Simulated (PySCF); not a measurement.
**CrO3 (chromic anhydride) at revPBE/def2-SVP**

Aim: the energy change on altering one bond length of CrO3 (chromic anhydride) at revPBE/def2-SVP, from 2 runs. The job is set up through a Python script.

Program for the calculation: PySCF 2.14.0.

1 further run of the same task is left out (set aside as unsound or not needed).

## (1) The molecule

The species is CrO3 (4 atoms), meant as a singlet with charge 0. SMILES: `[O]=[Cr](=[O])=[O]`. The shape is that of a PBE0-D4/def2-TZVP optimisation.

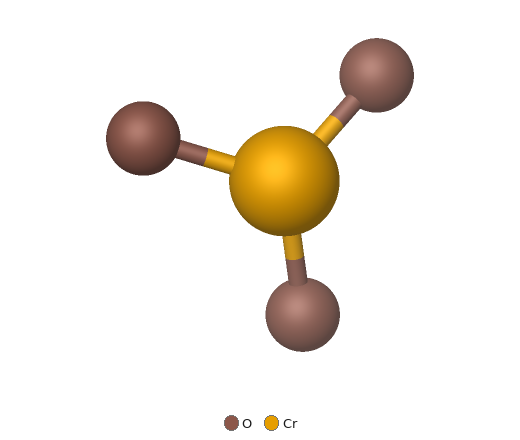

The structure, seen from a chosen angle (oxygen brown, chromium amber).

## (2) A single-point energy at revPBE/def2-SVP

Input file calc.py:

```python
from pyscf import gto, dft

mol = gto.M(
    atom=[
    ('O', (-1.163680, -0.584640, 0.796540)),
    ('Cr', (0.035750, 0.194420, 0.166920)),
    ('O', (1.408990, -0.550380, 0.205610)),
    ('O', (-0.281060, 0.940610, -1.169070)),
],
    basis='def2-svp',
    max_memory=1860,
    spin=0,
    verbose=3,
)

mf = dft.RKS(mol, xc='revpbe')
mf.conv_tol = 1e-10
mf.grids.level = 5
mf.kernel()
if not mf.converged:
    mf = mf.newton().run(mf.mo_coeff, mf.mo_occ)

e_final = mf.e_tot
print(f'total energy: {e_final:.8f} hartree')
```

Command:

```sh
$ OMP_NUM_THREADS=1 python calc.py
```

Output:

```text
converged SCF energy = -1269.70771379056
total energy: -1269.70771379 hartree
```

Run time: 14 s. Hardware: 1 thread of Arm Neoverse V2, shared host; peak memory 0.37 GiB.

## (3) The distorted shape, same level

Input file job.py:

```python
from pyscf import gto, dft

mol = gto.M(
    atom='''
O     -2.539042    -1.325650     1.683721
Cr     0.067558     0.367401     0.315433
O      2.662605    -1.040067     0.388547
O     -0.531126     1.777495    -2.209222
''',
    unit='bohr',
    spin=0,
    charge=0,
    basis='def2-svp',
    max_memory=1860,
    verbose=3,
)

mf = dft.RKS(mol, xc='revpbe')
mf.conv_tol = 1e-10
mf.grids.level = 5
mf.kernel()
if not mf.converged:
    mf = mf.newton().run(mf.mo_coeff, mf.mo_occ)

energy = mf.e_tot
print(f'total energy: {energy:.8f} hartree')
```

Command:

```sh
$ OMP_NUM_THREADS=1 python job.py
```

Output:

```text
converged SCF energy = -1269.68215608575
total energy: -1269.68215609 hartree
```

It took 20 s on 1 thread of Arm Neoverse V2, shared host; peak memory 0.37 GiB.

## (4) Outcome

Level: revPBE/def2-SVP.

```
                                                          quantity           value
                                         first shape: total energy  -1269.70771 Eh
                                        first shape: dipole moment          2.68 D
                                          first shape: HOMO energy        -7.38 eV
                                          first shape: LUMO energy        -5.80 eV
                                        first shape: HOMO–LUMO gap         1.57 eV
                                     distorted shape: total energy  -1269.68216 Eh
                                    distorted shape: dipole moment          2.92 D
                                      distorted shape: HOMO energy        -6.95 eV
                                      distorted shape: LUMO energy        -6.11 eV
                                    distorted shape: HOMO–LUMO gap         0.84 eV
energy change with the O1–Cr2 bond stretched from 1.563 to 1.797 Å        0.695 eV
```

With the O1–Cr2 bond stretched from 1.563 to 1.797 Å the energy rises by 0.70 eV (16.0 kcal/mol). The first shape isn't relaxed at this level, so the change isn't measured from a minimum. Mulliken charges (first shape) run from -0.34 on O1 to +1.02 on Cr2.
